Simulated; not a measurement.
**A ladder of methods for SiNH4O2 (SMILES N[Si](O)O)**

The species is SiNH4O2 (8 atoms), meant as a doublet with charge 0. SMILES: `N[Si](O)O`. The shape was relaxed beforehand at PBE0/def2-SVP. This is one conformer, not always the lowest.

Quantity: the adiabatic ionisation energy (to the singlet cation, shapes relaxed at PBE0/def2-SVP, no zero-point term), in eV. The values are calculated.

```json
{"level": "UHF/def2-SVP", "kind": "Hartree–Fock", "program": "unnamed code", "value (eV)": "5.54", "CPU time (all runs)": "1.6 s"}
{"level": "USVWN5/def2-SVP", "kind": "LDA", "program": "unnamed code", "value (eV)": "5.90", "CPU time (all runs)": "2.1 s"}
{"level": "UPBE/def2-SVP", "kind": "GGA", "program": "unnamed code", "value (eV)": "6.04", "CPU time (all runs)": "3.9 s"}
{"level": "U-r2SCAN/def2-SVP", "kind": "meta-GGA", "program": "unnamed code", "value (eV)": "6.10", "CPU time (all runs)": "9.1 s"}
{"level": "UB3LYP/def2-SVP", "kind": "global hybrid", "program": "unnamed code", "value (eV)": "6.04", "CPU time (all runs)": "5.3 s"}
{"level": "UCAM-B3LYP/def2-SVP", "kind": "range-separated hybrid", "program": "unnamed code", "value (eV)": "5.99", "CPU time (all runs)": "6 s"}
{"level": "UB2PLYP/def2-SVP", "kind": "double hybrid", "program": "unnamed code", "value (eV)": "5.84", "CPU time (all runs)": "7.3 s"}
{"level": "RPA@PBE/def2-SVP", "kind": "RPA", "program": "unnamed code", "value (eV)": "5.97", "CPU time (all runs)": "9 s"}
{"level": "UMP2/def2-SVP", "kind": "perturbation theory", "program": "unnamed code", "value (eV)": "5.65", "CPU time (all runs)": "1.8 s"}
```

The values span 5.54 to 6.10 eV. In so small a basis fixed costs decide the times, and correlated methods can beat functionals. Times are those of the runs behind each value, whatever else they computed, on shared processors: orders of magnitude only.

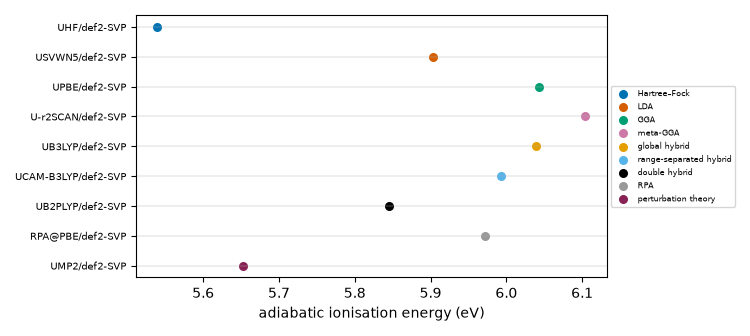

The values of the table, level by level.

Hardware used for the timed runs behind this: one thread of Arm Neoverse V1. The hosts were shared with other jobs. The program was a development build.
